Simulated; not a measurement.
# Simulated STM of Mo(110)-(rectangular two-atom cell)-Li, hollow site, part 3 of 3

What would an STM show on Mo(110)-(rectangular two-atom cell)-Li, hollow site at several biases?

Plane-wave DFT, PBE, built-in PAW (the session's first sound run).

So far, work function, upper face (eV): step 2 (relaxing the slab, PBE) 2.35; step 3 (band densities for the images, PBE) 2.32; step 4 (another functional: hamiltonian.xc = "lda") 2.42.

**5. Another functional: hamiltonian.xc = "r2scan"**

This step: plane-wave DFT, r2SCAN, built-in PAW; Tersoff-Hamann images, but for the change named below.

The geometry is kept and the functional is r2SCAN; other changes against the main runs: but for the change named below files and cutoff 420 → 500.

input.yaml reads:

```yaml
crystal:
  lattice:
    - [4.4547727215, 0.0, 0.0]
    - [0.0, 3.15, 0.0]
    - [0.0, 0.0, 26.1268296122]
  atoms:
    - { symbol: Mo, position: [0.0, 0.0, 0.3253360674] }
    - { symbol: Mo, position: [0.5, 0.5, 0.3253360674] }
    - { symbol: Mo, position: [0.0, 0.5, 0.410588905] }
    - { symbol: Mo, position: [0.5, 0.0, 0.410588905] }
    - { symbol: Mo, position: [2.8681e-05, 0.0, 0.4961784732] }
    - { symbol: Mo, position: [0.5000296996, 0.5, 0.4964622075] }
    - { symbol: Mo, position: [-4.12077e-05, 0.5, 0.5781213379] }
    - { symbol: Mo, position: [0.4999308139, 0.0, 0.5823167991] }
    - { symbol: Li, position: [1.0000021079, 0.0, 0.6659454778] }
kpoints:
  mp_grid: { grid: [14, 20, 1] }
hamiltonian:
  xc: r2scan
scf:
  occupations: { method: fermi_dirac, width: 0.05 }
  convergence: { dr2_threshold: 1.0e-09 }
  n_extra_bands: 20
efield:
  axis: 3
  dipole_correction: true
  ramp_position: 0.97
  ramp_width: 0.06
output:
  band_densities: [{ e_range: [-0.5, 0] }, { e_range: [0, 0.5] }]
  write_potential: true
  write_density: true
  volumetric_format: npy
```

Started as:

```
$ dft run input.yaml --threads 4 --pin off --max-ram 6144MiB --backend cpu --events-out ev --progress --plain --runs-dir out
```

Numbers of over 12 decimals in the logs are rounded to 6 here.

What it wrote:

```text
[...]
Crystal: 9 atoms, lattice volume = 366.626 Å³
Basis set: ecut = 500 eV, 9233 PW (Γ), exchange–correlation on 144×96×768 points (64 copies of the dense FFT grid, shifted against one another)
Bands: 78, of which v1, the nominal top of the filled ones, is band 58 counted from 1 (57 counted from 0)
Symmetry: 2 space group operations
[...]
k-points: 88 of 280 (time reversal used)
[...]
SCF iter   1: F=—  HF=-39941.259187 eV  |F-HF|=—  |Δ(HF+E_count)|=         —  Δρ=8.94e-3  dr2=5.38e0  dr2_τ=1.73e-1  ethr=1.77e-3  p=0.270 e·Å  D=1.33e-1 V/Å  ΔV_dip=-3.49 eV  dr2_dipole=3.24e0  V_vac-E_F(+/−)=1.46/4.94 eV  ⟨swp⟩=7.8  Hψ=30427  notcnv=0  defer=155
[...]
SCF iter  13: F=-39941.185271 eV  HF=-39941.185271 eV  |F-HF|=2.91e-10  |Δ(HF+E_count)|=  4.87e-10  Δρ=1.13e-7  dr2=8.26e-11  dr2_τ=9.01e-12  ethr=1.00e-12  p=0.191 e·Å  D=9.42e-2 V/Å  ΔV_dip=-2.46 eV  dr2_dipole=1.46e-12  V_vac-E_F(+/−)=2.22/4.69 eV  ⟨swp⟩=2.1  Hψ=15551  notcnv=0
SCF 1 converged in 13 iterations: F = -39941.185271 eV  dr2 = 8.26e-11
[...]
SCF converged after 13 iterations
an eigenvalue changed by more than its tolerance at an iteration that met the thresholds in force, so the SCF went on 1 time: the last check found none over its tolerance
Free energy (F): -39941.185271 eV
[...]
Internal energy: -39941.129533 eV  (E = F + TS)
E sigma→0 (E₀):  -39941.157402 eV
Entropy (-TS):   -0.055738 eV (-6.193 meV/atom)
Fermi energy:    5.229515 eV
Dipole field:    D = 0.094222 V/Å  (p = 0.190903 e·Å, saw-weighted, corrected)
Work function:   Φ+ = 2.2245 eV   Φ− = 4.6863 eV
[...]
--- Band table (eV; the first three rows and the last of 88) ---
  k-point 0: bands = [... 54 lower, 4.6935, 5.6533, 5.6624, 5.6852, 5.7900, 6.0202, 6.2447, 6.4046, ... 16 higher]
  k-point 1: bands = [... 54 lower, 4.6202, 5.4909, 5.6398, 5.6526, 5.8015, 6.1186, 6.3347, 6.4305, ... 16 higher]
  k-point 2: bands = [... 54 lower, 4.5176, 5.0985, 5.5502, 5.5952, 5.8979, 6.1939, 6.5076, 6.5524, ... 16 higher]
  k-point 87: bands = [... 54 lower, 5.9623, 6.1887, 6.1986, 6.8275, 6.8732, 6.8989, 6.9345, 7.0007, ... 16 higher]
--- Band densities, each state counted as filled ---
  window                                       electrons  max residual (eV)  cut levels
  e_range: [-0.5, 0]                            3.221429             3.0e-6           0
  e_range: [0, 0.5]                             4.121429             3.7e-5           0
```

Run time: 3.7 min. Hardware: 4 threads of Arm Neoverse V1, shared host; peak memory 3.8 GiB; 15 min of CPU time.

Numbers from this step:

* energy at zero smearing: -39941.1574 eV
* work function, upper face: 2.225 eV
* work function, lower face: 4.686 eV
* dipole along the normal: 0.1909 e·Å
* decay constant at -0.5 V: 0.8589 Å⁻¹
* decay constant at +0.5 V: 0.6823 Å⁻¹
* step between the vacuum levels: -2.462 eV

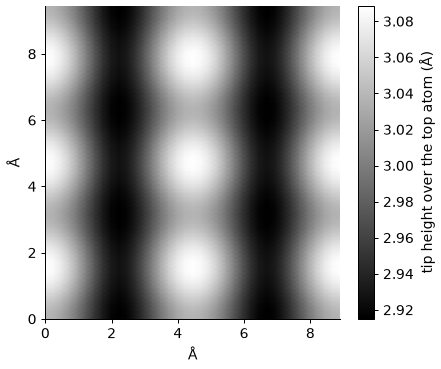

Tip height over the top atom over a1 and a2. Constant current at the density 1.622e-04 e/Å^3, sample bias -0.5 V. The cell is repeated, with its origin at the lower left corner.

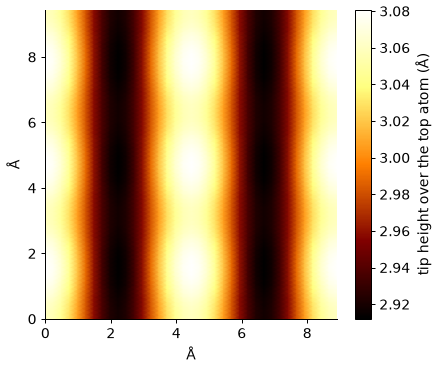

Tip height over the top atom over a1 and a2. Constant current at the density 5.570e-04 e/Å^3, sample bias +0.5 V. The cell is repeated, with its origin at the lower left corner.

The work function comes to 2.22 eV, -0.09 eV from the first level.

**6. A changed input**

This step: plane-wave DFT, PBE, built-in PAW; Tersoff-Hamann images.

A run with a changed input: it repeats the earlier run that gave the images with kpoints.mp_grid.grid from [14, 20, 1] to [4, 5, 1]; its output block differs too.

input.yaml: that of step 5 with these lines changed.

```diff
@@ -16,5 +16,5 @@
 kpoints:
-  mp_grid: { grid: [14, 20, 1] }
+  mp_grid: { grid: [4, 5, 1] }
 hamiltonian:
-  xc: r2scan
+  xc: pbe
 scf:
```

What it wrote:

```text
[...]
Crystal: 9 atoms, lattice volume = 366.626 Å³
Basis set: ecut = 420 eV, 7159 PW (Γ)
Bands: 78, of which v1, the nominal top of the filled ones, is band 58 counted from 1 (57 counted from 0)
Symmetry: 2 space group operations
[...]
k-points: 9 of 20 (time reversal used)
[...]
SCF iter   1: F=—  HF=-39848.538099 eV  |F-HF|=—  |Δ(HF+E_count)|=         —  Δρ=7.09e-3  dr2=6.92e0  ethr=1.77e-3  p=0.270 e·Å  D=1.33e-1 V/Å  ΔV_dip=-3.49 eV  dr2_dipole=4.65e0  V_vac-E_F(+/−)=1.49/4.97 eV  ⟨swp⟩=8.0  Hψ=3193  notcnv=0  defer=8
[...]
SCF iter  12: F=-39848.385047 eV  HF=-39848.385047 eV  |F-HF|=6.55e-11  |Δ(HF+E_count)|=   1.73e-9  Δρ=3.04e-7  dr2=6.18e-10  ethr=1.00e-12  p=0.169 e·Å  D=8.33e-2 V/Å  ΔV_dip=-2.18 eV  dr2_dipole=1.72e-11  V_vac-E_F(+/−)=2.43/4.61 eV  ⟨swp⟩=12.8  Hψ=2227  notcnv=0
SCF 1 converged in 12 iterations: F = -39848.385047 eV  dr2 = 6.18e-10
[...]
SCF converged after 12 iterations
Free energy (F): -39848.385047 eV
[...]
Internal energy: -39848.313089 eV  (E = F + TS)
E sigma→0 (E₀):  -39848.349068 eV
Entropy (-TS):   -0.071959 eV (-7.995 meV/atom)
Fermi energy:    5.203452 eV
Dipole field:    D = 0.083329 V/Å  (p = 0.168833 e·Å, saw-weighted, corrected)
Work function:   Φ+ = 2.4330 eV   Φ− = 4.6101 eV
[...]
--- Band table (eV; the first three rows and the last of 9) ---
  k-point 0: bands = [... 54 lower, 4.7359, 5.5412, 5.6009, 5.6064, 5.7298, 5.9290, 6.1372, 6.2850, ... 16 higher]
  k-point 1: bands = [... 54 lower, 4.2771, 4.6276, 5.1733, 5.3132, 5.7304, 5.9675, 6.0722, 6.1001, ... 16 higher]
  k-point 2: bands = [... 54 lower, 3.7981, 4.3233, 4.3765, 4.5906, 4.7158, 5.1348, 5.6646, 5.7894, ... 16 higher]
  k-point 8: bands = [... 54 lower, 5.4630, 5.5203, 5.7049, 6.2207, 6.4213, 6.4473, 6.5900, 6.6590, ... 16 higher]
--- Band densities, each state counted as filled ---
  window                                       electrons  max residual (eV)  cut levels
  e_range: [-0.5, 0]                            3.600000             5.4e-6           0
  e_range: [0, 0.5]                             4.700000             5.7e-5           0
```

Wall time 10 s (4 threads); peak memory 0.93 GiB.

```
                                    quantity  this run  earlier run  difference
              work function, upper face (eV)     2.433        2.318        0.11
              work function, lower face (eV)     4.610        4.637      -0.027
               dipole along the normal (e·Å)    0.1688       0.1798      -0.011
              decay constant at -0.5 V (Å⁻¹)    0.8585       0.8411       0.017
corrugation at -0.5 V, setpoint from 3 Å (Å)    0.1347       0.1747      -0.040
              decay constant at +0.5 V (Å⁻¹)    0.6591       0.6608     -0.0017
corrugation at +0.5 V, setpoint from 3 Å (Å)    0.1298       0.2480       -0.12
```

What moves beyond 0.01 in its unit (for the dipole 0.5 % and 5e-5 e·Å, for corrugations under 0.1 Å a tenth of their size): dipole along the normal (-0.011 e·Å), corrugation at +0.5 V, setpoint from 3 Å (-0.118 Å), work function, upper face (+0.115 eV), corrugation at -0.5 V, setpoint from 3 Å (-0.04 Å) and work function, lower face (-0.0268 eV), among others.

The change shows in the results, which are not taken further.

**7. A changed input: basis.xc_grid = 4**

Another changed input: it repeats the earlier run that gave the images with basis.xc_grid to 4; its output block differs too.

input.yaml: that of step 6 with these lines changed.

```diff
@@ -16,3 +16,3 @@
 kpoints:
-  mp_grid: { grid: [4, 5, 1] }
+  mp_grid: { grid: [14, 20, 1] }
 hamiltonian:
@@ -33 +33,3 @@
   volumetric_format: npy
+basis:
+  xc_grid: 4
```

What it wrote:

```text
[...]
Crystal: 9 atoms, lattice volume = 366.626 Å³
Basis set: ecut = 420 eV, 7159 PW (Γ), exchange–correlation on 120×96×720 points (64 copies of the dense FFT grid, shifted against one another)
Bands: 78, of which v1, the nominal top of the filled ones, is band 58 counted from 1 (57 counted from 0)
Symmetry: 2 space group operations
[...]
k-points: 88 of 280 (time reversal used)
[...]
SCF iter   1: F=—  HF=-39848.613491 eV  |F-HF|=—  |Δ(HF+E_count)|=         —  Δρ=7.28e-3  dr2=7.11e0  ethr=1.77e-3  p=0.270 e·Å  D=1.33e-1 V/Å  ΔV_dip=-3.49 eV  dr2_dipole=4.59e0  V_vac-E_F(+/−)=1.48/4.97 eV  ⟨swp⟩=8.2  Hψ=31061  notcnv=0  defer=132
[...]
SCF iter  12: F=-39848.490185 eV  HF=-39848.490185 eV  |F-HF|=0.00e0  |Δ(HF+E_count)|=   7.57e-9  Δρ=2.04e-7  dr2=3.02e-10  ethr=1.00e-12  p=0.180 e·Å  D=8.88e-2 V/Å  ΔV_dip=-2.32 eV  dr2_dipole=1.66e-13  V_vac-E_F(+/−)=2.32/4.64 eV  ⟨swp⟩=12.6  Hψ=21561  notcnv=0
SCF 1 converged in 12 iterations: F = -39848.490185 eV  dr2 = 3.02e-10
[...]
SCF converged after 12 iterations
Free energy (F): -39848.490185 eV
[...]
Internal energy: -39848.427166 eV  (E = F + TS)
E sigma→0 (E₀):  -39848.458675 eV
Entropy (-TS):   -0.063019 eV (-7.002 meV/atom)
Fermi energy:    5.223964 eV
Dipole field:    D = 0.088759 V/Å  (p = 0.179835 e·Å, saw-weighted, corrected)
Work function:   Φ+ = 2.3179 eV   Φ− = 4.6369 eV
[...]
--- Band table (eV; the first three rows and the last of 88) ---
  k-point 0: bands = [... 54 lower, 4.7624, 5.5815, 5.6209, 5.6661, 5.7586, 5.9834, 6.1878, 6.3290, ... 16 higher]
  k-point 1: bands = [... 54 lower, 4.6956, 5.4581, 5.5714, 5.6385, 5.7804, 6.0974, 6.2650, 6.3309, ... 16 higher]
  k-point 2: bands = [... 54 lower, 4.5732, 5.0936, 5.5374, 5.5667, 5.8756, 6.1439, 6.4167, 6.4529, ... 16 higher]
  k-point 87: bands = [... 54 lower, 5.9437, 6.1417, 6.1553, 6.6956, 6.7241, 6.7487, 6.7937, 6.8404, ... 16 higher]
--- Band densities, each state counted as filled ---
  window                                       electrons  max residual (eV)  cut levels
  e_range: [-0.5, 0]                            3.385714             6.0e-6           0
  e_range: [0, 0.5]                             4.485714             1.5e-4           0
```

Wall time 1.7 min (4 threads); peak memory 2.9 GiB.

This step gave:

* energy at zero smearing: -39848.4587 eV
* work function, upper face: 2.318 eV
* work function, lower face: 4.637 eV
* dipole along the normal: 0.1798 e·Å
* decay constant at -0.5 V: 0.8418 Å⁻¹
* decay constant at +0.5 V: 0.6616 Å⁻¹
* step between the vacuum levels: -2.319 eV

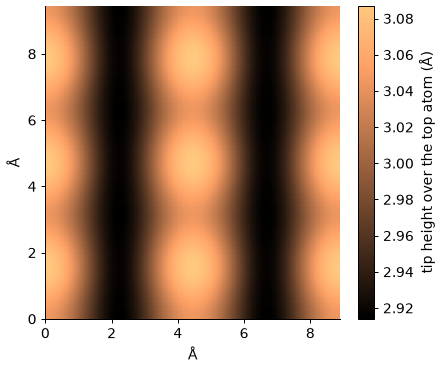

Tip height over the top atom over a1 and a2. Constant current at the density 1.657e-04 e/Å^3, sample bias -0.5 V. The cell is repeated, with its origin at the lower left corner.

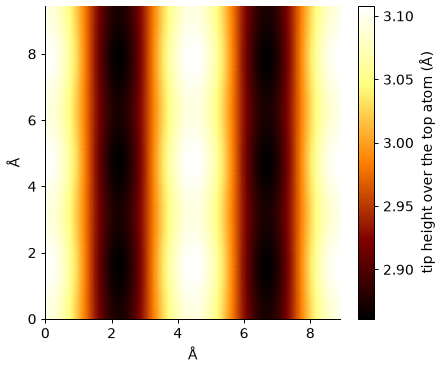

Tip height over the top atom over a1 and a2. Constant current at the density 6.871e-04 e/Å^3, sample bias +0.5 V. The cell is repeated, with its origin at the lower left corner.

```
                                    quantity  this run  earlier run  difference
              work function, upper face (eV)     2.318        2.318     -1.4e-4
              work function, lower face (eV)     4.637        4.637     -6.4e-6
               dipole along the normal (e·Å)    0.1798       0.1798      1.1e-5
              decay constant at -0.5 V (Å⁻¹)    0.8418       0.8411      6.9e-4
corrugation at -0.5 V, setpoint from 3 Å (Å)    0.1748       0.1747      4.5e-5
              decay constant at +0.5 V (Å⁻¹)    0.6616       0.6608      7.7e-4
corrugation at +0.5 V, setpoint from 3 Å (Å)    0.2476       0.2480     -4.5e-4
```

Nothing in the table moves by 0.01 in its unit (for the dipole 0.5 % and 5e-5 e·Å).

**8. Summary of results**

* work function: 2.32 eV
* filled states, sample bias -0.1 V, setpoint the mean density at 3 Å: corrugation 0.14 Å, highest over Mo
* filled states, sample bias -0.1 V, setpoint the mean density at 5 Å: corrugation 0.032 Å, highest over Mo
* filled states, sample bias -0.5 V, setpoint the mean density at 3 Å: corrugation 0.17 Å, highest over Mo
* filled states, sample bias -0.5 V, setpoint the mean density at 5 Å: corrugation 0.048 Å, highest over Mo
* filled states, sample bias -1 V, setpoint the mean density at 3 Å: corrugation 0.18 Å, highest over Mo
* filled states, sample bias -1 V, setpoint the mean density at 5 Å: corrugation 0.048 Å, highest over Mo
* empty states, sample bias +0.1 V, setpoint the mean density at 3 Å: corrugation 0.23 Å, highest over Mo
* empty states, sample bias +0.1 V, setpoint the mean density at 5 Å: corrugation 0.062 Å, highest over Mo
* empty states, sample bias +0.5 V, setpoint the mean density at 3 Å: corrugation 0.25 Å, highest over Mo
* empty states, sample bias +0.5 V, setpoint the mean density at 5 Å: corrugation 0.056 Å, highest over Mo
* empty states, sample bias +1 V, setpoint the mean density at 3 Å: corrugation 0.32 Å, highest over Mo
* empty states, sample bias +1 V, setpoint the mean density at 5 Å: corrugation 0.069 Å, highest over Mo

The bright spots lie over Mo in the filled states and over Mo in the empty states, with corrugations from 0.032 to 0.32 Å. Between 3 and 5 Å the density falls as exp(−2κz) with κ from 0.61 to 0.84 Å⁻¹, so the current drops by a factor of 3.4 to 5.4 per ångström. Windows of 0.1 eV or less hold few states of the mesh, so their images are sensitive to sampling. The Tersoff-Hamann model takes an s-wave tip and leaves out forces between tip and sample. The in-plane cell was held at the value typed in, not relaxed. Spin-orbit coupling is left out, which matters for the bands of elements this heavy.

[Logs are printed without paths, hosts, clocks, repeated set-up lines and the standing remarks that a program may print on its own settings, such as how far it seeks lower states.]

[Hosts, paths, dates, database ids (printed as entryN), source tags and the programs' standing remarks are cut or masked in the printed files.]
